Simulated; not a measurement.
# KBr: single-point calculation

KBr (P6₃/mmc, 4 atoms in the cell), computed with DFT, HSE06, plane waves, PAW, no spin polarisation (unnamed code).

The structure was built on a prototype by a generator. The geometry comes from this level: r2SCAN. Figures and captions count atoms from 1; the log counts them from 0 in places.

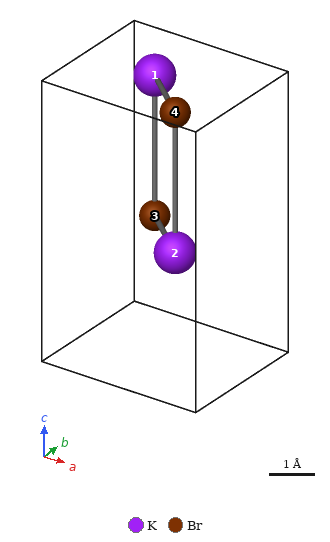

*The structure as given in the input (ball-and-stick view of the cell of the calculation, seen slightly off an axis; atoms are numbered from 1 in the order of the input).*

Near neighbours in the crystal (not all of them lie inside the picture): K has 5 Br at 3.24 to 3.28 Å; Br has 5 K at 3.24 to 3.28 Å.

## Summary

- outcome: converged
- space group (tolerance 0.01 Å): P6₃/mmc (194)
- electrons treated: 32
- free energy: −8654.6290 eV
- Fermi energy: −1.130 eV
- gap on the k-point mesh: 5.30 eV
- pressure: 0.25 GPa
- largest force (length of the vector): under 0.001 eV/Å
- hardware: 4 threads of Arm Neoverse V1, 24 GiB of memory available, shared host
- wall time: 57 s (CPU time 3.5 min)
- peak memory: 2.6 GiB

## Remarks

The program warns: the exchange loop's threshold is looser than advised for the stress; the SCF threshold is looser than advised for the printed stress.

## Input
```yaml
crystal:
  lattice:
    - [5.6185814494, 0.0, 0.0]
    - [-2.8092907247, 4.8658342684, 0.0]
    - [0.0, 0.0, 6.5538300027]
  atoms:
    - { symbol: K, position: [0.3333333333, 0.6666666667, -0.0625] }
    - { symbol: K, position: [0.6666666667, 0.3333333333, 0.4375] }
    - { symbol: Br, position: [0.3333333333, 0.6666666667, 0.4375] }
    - { symbol: Br, position: [0.6666666667, 0.3333333333, 0.9375] }
kpoints:
  mp_grid: { grid: [6, 6, 2] }
  band_path:
    path:
      - [0.0, 0.0, 0.0]
      - [0.5, 0.0, 0.0]
      - [0.3333333333, 0.3333333333, 0.0]
      - [0.0, 0.0, 0.5]
      - [0.5, 0.0, 0.5]
      - [0.3333333333, 0.3333333333, 0.5]
    npoints: 1
hamiltonian:
  xc: hse06
scf:
  occupations: { method: fixed }
  n_extra_bands: 5
output:
  forces: true
  stress: true
  eigenvalues: true
```

Run as:
```bash
dft run input.yaml --threads 4 --pin off --max-ram 5529MiB --backend cpu --events-out ev --progress --plain --runs-dir out
```

## The program's output
```
Warning: output.stress: scf.convergence.dr2_threshold = 1e-7 eV (the SCF's general default) is looser than the 4e-10 eV advised for a printed stress (1e-10 eV for each atom of the cell: 4). What an SCF threshold leaves in a stress goes as its square root, and in the free energy as the threshold itself, and one threshold admits the most on a small cell: of the crystals measured, under no hybrid functional and no lock of the moments, on runs that ended without the residual-converged pass, on stresses that held no estimate of that error, the worst erred by over 100 MPa in a component at 1e-7 eV an atom and by under 5 at 1e-10. Set scf.convergence.dr2_threshold to 4e-10 eV or tighter. The threshold is an SCF's pass mark: one that does not reach it within its budget of iterations ends unconverged, or closes short of it on a stop that the run arms, and scf.convergence.dr2_threshold's page says what that costs each kind of run
Warning: output.stress: scf.exx.energy_threshold = 1e-6 eV is looser than the 4e-8 eV advised for a stress under a hybrid functional (1e-8 eV for each atom of the cell: 4). Every SCF of the exchange loop can meet its threshold on dr2 while the loop round them stops early: no threshold on dr2 bounds what that leaves in the stress. Set scf.exx.energy_threshold to 4e-8 eV or tighter. The threshold is the loop's pass mark: a loop that does not reach it within its budget of cycles ends unconverged, and scf.exx.energy_threshold's page has the law
scf.n_extra_bands = 5 over 16 filled bands (N_el = 32.0): the run solves 21 bands
Engine: dft, aarch64-unknown-linux-gnu
Pseudopotentials: kind: paw
Pseudopotential: K, paw, valence charge 9, recommended cutoff 420 eV (normal), K.paw
Pseudopotential: Br, paw, valence charge 7, recommended cutoff 420 eV (normal), Br.paw
Functional definition: HSE06
  parameter a = 0.25
  parameter omega = 0.11/bohr
  exchange = pbe_x - a*pbe_x_sr(omega) + a*exact_x_sr(omega)
  correlation = pbe_c
davidson cushion auto → on  (no smearing: the cushion is to keep the highest requested band from converging to the state above it; pin scf.eigensolver.cushion to override)
Crystal: 4 atoms, lattice volume = 179.176 Å³
Basis set: ecut = 420 eV, 3549 PW (Γ), exchange–correlation on 80×80×90 points (8 copies of the dense FFT grid, shifted against one another)
Bands: 21, of which v1, the nominal top of the filled ones, is band 16 counted from 1 (15 counted from 0)
Symmetry: 24 space group operations
Space group: P63/mmc (ITA 194), of the structure as read, at distance tolerance 5.6e-5 Å
k-points: 14 of 72
Non-local potential: K, projectors of the file, l = 0: 3, l = 1: 2, l = 2: 2
Non-local potential: Br, projectors of the file, l = 0: 2, l = 1: 2, l = 2: 2
PAW form: soft (Blöchl's): semilocal exchange-correlation on the pseudo side does not see the compensation charge
PAW frozen core: K, regenerated for the run's functional, and the local potential with it (the file was generated under x = pbe(κ = 0.804, μ = 0.2195149727645171), c = pbe(β = 0.06672455060314922))
PAW frozen core: Br, regenerated for the run's functional, and the local potential with it (the file was generated under x = pbe(κ = 0.804, μ = 0.2195149727645171), c = pbe(β = 0.06672455060314922))
PAW one-centre angular grid: K, 110 points (default); XC on 64 Gauss nodes
PAW one-centre angular grid: Br, 110 points (default); XC on 64 Gauss nodes
Initial density: superposition of atomic densities (neutral atoms: chi_scale 0, normalization atom), corrected by the library's trained network
Initial wavefunctions: pseudopotential atomic-orbital guess
Functional: x = pbe(κ = 0.804, μ = 0.2195149727645171), c = pbe(β = 0.06672455060314922), warm-up for x = pbe(κ = 0.804, μ = 0.2195149727645171) + 0.25 (exact − pbe) at short range (hse, ω = 0.20786987370883472 Å⁻¹), c = pbe(β = 0.06672455060314922); HSE06 as pw.x's `hse` composes it (authors' and Libxc's form: `xc: wpbeh`)
SCF iter   1: F=—  HF=-8648.819837 eV  |F-HF|=—  |Δ(HF+E_count)|=         —  Δρ=1.10e-3  dr2=3.00e-3  ethr=1.77e-3  ⟨swp⟩=14.4  Hψ=1640  notcnv=0
preconditioner: auto → none  [insulator: Δε(μ)=4.148 eV  Ē_g=13.812 eV  n_scr=22 (ndim 8)  ℏωp=14.7 eV  f_vac=0.240]
iter 2 solved again at ethr=3.69e-7 eV; its pass at ethr=9.38e-6 eV (dr2=1.18e-4 eV) is discarded
SCF iter   2: F=-8648.820691 eV  HF=-8648.820681 eV  |F-HF|=1.01e-5  |Δ(HF+E_count)|=   8.44e-4  Δρ=2.25e-4  dr2=1.18e-4  ethr=3.69e-7  ⟨swp⟩=4.7  Hψ=1947  notcnv=0  defer=16
SCF 1 stopped early in 2 iterations: F = -8648.820691 eV  dr2 = 1.18e-4
  greatest PAW one-centre occupation: 0.987 electrons in one spin orbital (limit 2), on the K atom at site 1 (counted from 0), in its partial waves of l = 0
Initial density: handed on by an earlier stage of this run
Initial wavefunctions: those handed on with the density
Functional: x = pbe(κ = 0.804, μ = 0.2195149727645171) + 0.25 (exact − pbe) at short range (hse, ω = 0.20786987370883472 Å⁻¹), c = pbe(β = 0.06672455060314922); HSE06 as pw.x's `hse` composes it (authors' and Libxc's form: `xc: wpbeh`)
Exchange kernel: α = 0.2500, screened, ω = 0.2079 Å⁻¹, Wigner–Seitz truncation, v(0) = 1031.9731 eV·Å³, q-mesh 6×6×2, nearest image of the exchange supercell L = 13.11 Å, pair-density grid 25×25×32, without the augmentation charges, whose exchange is taken in its separable form by FFT convolution over the k-point mesh (sized by the pseudopotential files, 36×36×45 at the most), smooth part of the exact exchange by density-matrix convolution
Frozen-core exchange: fock
SCF iter   1: F=—  HF=-8654.629095 eV  |F-HF|=—  |Δ(HF+E_count)|=         —  Δρ=2.63e-3  dr2=1.18e-2  ethr=3.69e-6  ⟨swp⟩=9.6  Hψ=1694  notcnv=0
preconditioner: auto → none  [insulator: Δε(μ)=5.340 eV  Ē_g=15.566 eV  n_scr=22 (ndim 8)  ℏωp=14.7 eV  f_vac=0.240]
SCF iter   2: F=—  HF=-8654.625258 eV  |F-HF|=—  |Δ(HF+E_count)|=   3.84e-3  Δρ=1.15e-3  dr2=1.61e-3  ethr=3.69e-6  ⟨swp⟩=4.7  Hψ=960  notcnv=0
SCF iter   3: F=—  HF=-8654.628596 eV  |F-HF|=—  |Δ(HF+E_count)|=   3.34e-3  Δρ=4.10e-4  dr2=3.78e-4  ethr=3.69e-6  ⟨swp⟩=5.1  Hψ=925  notcnv=0  defer=13
SCF iter   4: F=—  HF=-8654.628466 eV  |F-HF|=—  |Δ(HF+E_count)|=   1.31e-4  Δρ=3.06e-5  dr2=4.76e-6  ethr=1.14e-6  ⟨swp⟩=3.1  Hψ=799  notcnv=0
SCF iter   5: F=-8654.628504 eV  HF=-8654.628503 eV  |F-HF|=7.03e-7  |Δ(HF+E_count)|=   3.74e-5  Δρ=2.01e-5  dr2=1.59e-6  ethr=6.76e-9  ⟨swp⟩=6.3  Hψ=1233  notcnv=0  defer=21
SCF 2 stopped early in 5 iterations: F = -8654.628504 eV  dr2 = 1.59e-6
  greatest PAW one-centre occupation: 0.989 electrons in one spin orbital (limit 2), on the K atom at site 1 (counted from 0), in its partial waves of l = 0
hybrid outer 1: dexx = +4.782e-3 eV, tail = 2.06e-5 eV
Exchange kernel: α = 0.2500, screened, ω = 0.2079 Å⁻¹, Wigner–Seitz truncation, v(0) = 1031.9731 eV·Å³, q-mesh 6×6×2, nearest image of the exchange supercell L = 13.11 Å, pair-density grid 25×25×32, without the augmentation charges, whose exchange is taken in its separable form by FFT convolution over the k-point mesh (sized by the pseudopotential files, 36×36×45 at the most), smooth part of the exact exchange by density-matrix convolution
Frozen-core exchange: fock
SCF iter   1: F=—  HF=-8654.629030 eV  |F-HF|=—  |Δ(HF+E_count)|=         —  Δρ=2.98e-5  dr2=4.88e-7  ethr=3.22e-7  ⟨swp⟩=4.4  Hψ=879  notcnv=0
preconditioner: auto → none  [insulator: Δε(μ)=5.299 eV  Ē_g=15.561 eV  n_scr=22 (ndim 8)  ℏωp=14.7 eV  f_vac=0.248]
SCF iter   2: F=—  HF=-8654.629030 eV  |F-HF|=—  |Δ(HF+E_count)|=   5.90e-8  Δρ=1.22e-5  dr2=7.62e-8  ethr=1.20e-9  ⟨swp⟩=5.4  Hψ=923  notcnv=0  defer=18
SCF iter   3: F=—  HF=-8654.629030 eV  |F-HF|=—  |Δ(HF+E_count)|=   7.87e-9  Δρ=2.36e-6  dr2=1.67e-8  ethr=2.19e-10  ⟨swp⟩=3.5  Hψ=875  notcnv=0  defer=5
SCF iter   4: F=-8654.629030 eV  HF=-8654.629030 eV  |F-HF|=2.29e-9  |Δ(HF+E_count)|=   3.37e-9  Δρ=1.35e-6  dr2=7.71e-9  ethr=3.31e-11  ⟨swp⟩=3.0  Hψ=682  notcnv=0  defer=3
SCF 3 converged in 4 iterations: F = -8654.629030 eV  dr2 = 7.71e-9
  Residual-converged pass: ⟨swp⟩=3.0  Hψ=664  notcnv=0  max |occ|·‖R‖ = 2.4e-6 eV (tolerance 2.4e-6 eV)  dr2=7.44e-9  dr2_onsite=1.40e-10  max |Δocc| = 0.0e0
```

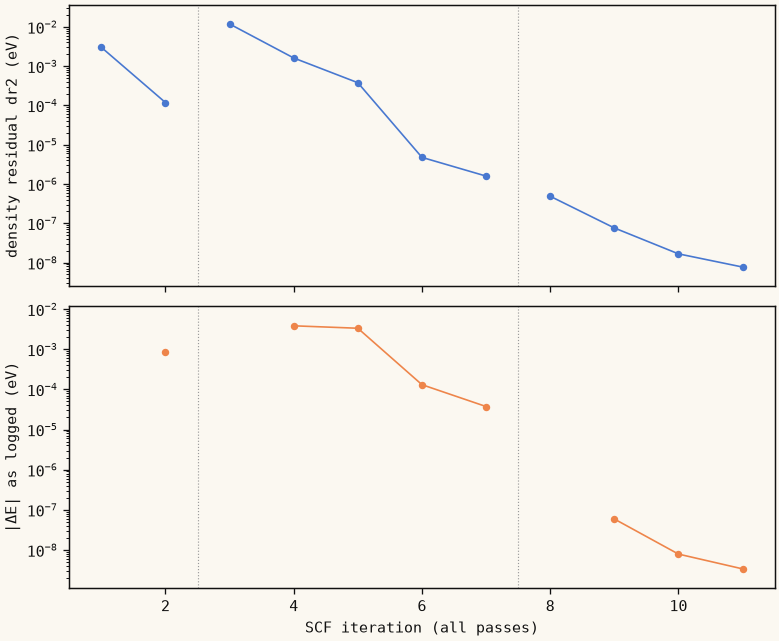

*Convergence of the self-consistent field: density residual dr2 and size of the energy change against the SCF iteration. The run starts with a semilocal functional; after that each stretch between dotted lines is one SCF of the hybrid functional between two exact rebuilds of the exchange operator by the outer loop. Early passes are stopped at a loose threshold.*

The passes take 2, 5 and 4 iterations.

```
hybrid outer 2: dexx = +2.821e-7 eV, tail = 2.46e-8 eV, Δε = 1.33e-3 eV (about 4.34e-5 eV left of the loop's levels)
the search or the solves at the SCF's close seem to have found levels that the self-consistency loop had missed (the run counts 3). By its estimate they hold under 1e-12 electrons; where the run keeps them, the occupations were computed again with them
NSCF: frozen V_eff on 6 k-points
hybrid SCF converged: 2 outer / 9 inner (+2 warm-up), last move |dexx| = 2.82e-7 eV, tail = 2.46e-8 eV
Stability not checked: this state was not tested for a lower state beside it, because the functional holds exact exchange (a hybrid, or Hartree-Fock), whose exchange loop this test does not read (fock_operator; see scf.lower_state_search)
Free energy (F): -8654.629030 eV
Frozen-core exchange: fock
Harris-Foulkes:  -8654.629030 eV  (|F-HF|=2.29e-9)
Internal energy: -8654.629030 eV  (E = F + TS)
E sigma→0 (E₀):  -8654.629030 eV
Fermi energy:    -1.129820 eV
--- Per-component energies (eV) ---
  E_band       = -361.653295
  E_kinetic    = 776.235271
  E_local      = -2014.697580  (includes V_loc(G=0)·N_el)
  E_nonlocal   = 165.041418
  E_hartree    = 691.191218
  E_xc         = -633.782377
  E_vxc        = -429.245447  (∫ρ·V_xc dr)
  E_exx        = -74.760616  (= α·E_x^exact, valence–valence)
  E_paw        = -6154.654994  (= ΣΔE_a)
  E_vpaw       = -91.846434  (= ΣTr[D̂ρ^β])
  E_aug_tail   = -0.000007  (compensation charges beyond the density's cutoff)
  E_ewald      = -1408.192669
  E_core_change = -1.008691  (= ΣΔE_core)
  E_smearing   = -0.000000  (= −TS)
  E_closure    = -0.000004  (closes the sum)
  Σ components = -8654.629030   (vs F -8654.629030, Δ=-1.82e-12)
--- Forces (eV/Å), atoms counted from 1 ---
  atom   1  K     -0.00000000    -0.00000000     0.00000000
  atom   2  K      0.00000000     0.00000000    -0.00000000
  atom   3  Br     0.00000000    -0.00000000     0.00000000
  atom   4  Br    -0.00000000     0.00000000    -0.00000000
  max |Σ_I F_I| component: 9.25e-18 eV/Å
--- Stress (GPa, compression-positive) ---
        0.196473       0.000000      -0.000000
        0.000000       0.196473       0.000000
       -0.000000       0.000000       0.356563
  P = ⅓ Tr σ = 0.2498 GPa (2.498 kbar)
--- Band table (eV; the first three rows and the last of 14) ---
  k-point 0: bands = ["-31.2107", "-31.2039", "-14.3613", "-14.2652", "-13.4110", "-13.3865", "-13.3865", "-13.3546", "-13.3546", "-13.3306", "-1.8492", "-1.6391", "-1.6391", "-1.4236", "-1.4236", "-1.1298", "4.1693", "7.1427", "7.6414", "7.6414", "8.3729"]
  k-point 1: bands = ["-31.2073", "-31.2073", "-14.4365", "-14.4365", "-13.3702", "-13.3702", "-13.3702", "-13.3702", "-13.2031", "-13.2031", "-1.7906", "-1.7906", "-1.5482", "-1.5482", "-1.5482", "-1.5482", "5.4590", "5.4590", "8.5077", "8.5077", "8.5077"]
  k-point 2: bands = ["-31.2102", "-31.2042", "-14.3925", "-14.3130", "-13.4058", "-13.3893", "-13.3548", "-13.3353", "-13.3350", "-13.3112", "-1.8105", "-1.6893", "-1.6508", "-1.4845", "-1.3847", "-1.1780", "4.5357", "7.4221", "7.4610", "7.4661", "7.6463"]
  k-point 13: bands = ["-31.2067", "-31.2067", "-14.5640", "-14.5640", "-13.3817", "-13.3817", "-13.3320", "-13.3320", "-13.0721", "-13.0721", "-2.0737", "-2.0737", "-1.5673", "-1.5673", "-1.3674", "-1.3674", "6.3073", "6.3073", "7.6939", "7.6939", "8.6564"]
```

## File bands.tsv
```
# k_distance	band_0	band_1	band_2	band_3	band_4	band_5	band_6	band_7	band_8	band_9	band_10	band_11	band_12	band_13	band_14	band_15	band_16	band_17	band_18	band_19	band_20
# fermi_ev = -1.129820
# lock_threshold_ev = 1e-6
# [0, 0, 0] at k_distance = 0.000000
# [0.5, 0, 0] at k_distance = 0.645643
# [0.3333333333, 0.3333333333, 0] at k_distance = 1.018405
# [0, 0, 0.5] at k_distance = 1.904738
# [0.5, 0, 0.5] at k_distance = 2.550381
# [0.3333333333, 0.3333333333, 0.5] at k_distance = 2.923143
# levels_relative_to = fermi_ev
# free_energy_ev = -8654.629030
# largest_residual_norms_ev = 1.257e-4 1.332e-4 1.845e-4 3.488e-4 5.358e-4 5.378e-4 4.819e-4 4.825e-4 3.970e-4 3.977e-4 1.704e-3 3.624e-3 3.626e-3 2.791e-3 3.110e-3 3.418e-3 3.535e-3 3.919e-3 1.393e-3 3.309e-3 1.882e-3
0.000000	-30.080890	-30.074106	-13.231437	-13.135330	-12.281135	-12.256686	-12.256686	-12.224829	-12.224829	-12.200789	-0.719364	-0.509284	-0.509284	-0.293816	-0.293816	-0.000000	5.299106	8.272552	8.771229	8.771230	9.502725
0.645643	-30.078151	-30.075891	-13.335815	-13.311709	-12.267454	-12.252769	-12.226067	-12.225817	-12.075819	-12.062979	-0.731321	-0.538002	-0.492863	-0.474236	-0.263663	-0.155321	7.098125	7.661443	7.881525	8.119267	9.097532
1.018405	-30.076963	-30.076963	-13.338032	-13.338032	-12.275670	-12.239226	-12.239226	-12.228650	-12.046504	-12.046504	-0.655044	-0.560310	-0.560310	-0.379899	-0.379899	-0.158418	6.976463	7.310754	8.461670	8.461670	9.415028
1.904738	-30.077433	-30.077433	-13.306633	-13.306633	-12.240414	-12.240414	-12.240414	-12.240414	-12.073289	-12.073289	-0.660827	-0.660827	-0.418394	-0.418394	-0.418394	-0.418394	6.588843	6.588843	9.637497	9.637497	9.637497
2.550381	-30.076967	-30.076967	-13.421907	-13.421907	-12.246320	-12.246320	-12.206352	-12.206352	-11.959257	-11.959257	-0.949623	-0.949623	-0.370968	-0.370968	-0.283211	-0.283211	7.374064	7.374064	9.157631	9.157631	9.513389
2.923143	-30.076905	-30.076905	-13.434212	-13.434212	-12.251847	-12.251847	-12.202165	-12.202165	-11.942260	-11.942260	-0.943916	-0.943916	-0.437508	-0.437508	-0.237622	-0.237622	7.437092	7.437092	8.823686	8.823686	9.786258
```

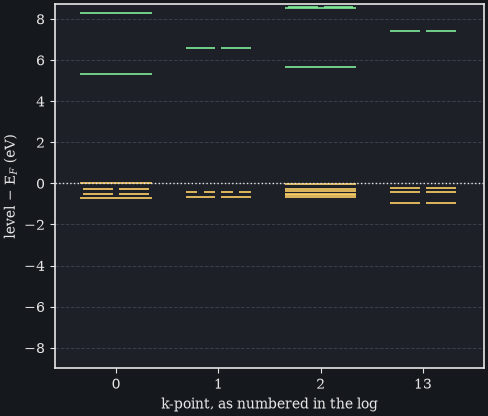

*Kohn–Sham levels near the Fermi level (dotted) at the few k-points that the log prints; levels within 0.02 eV of each other stand side by side.*

Among these points the highest filled and lowest empty levels are 5.30 eV apart, which is the gap on the mesh.
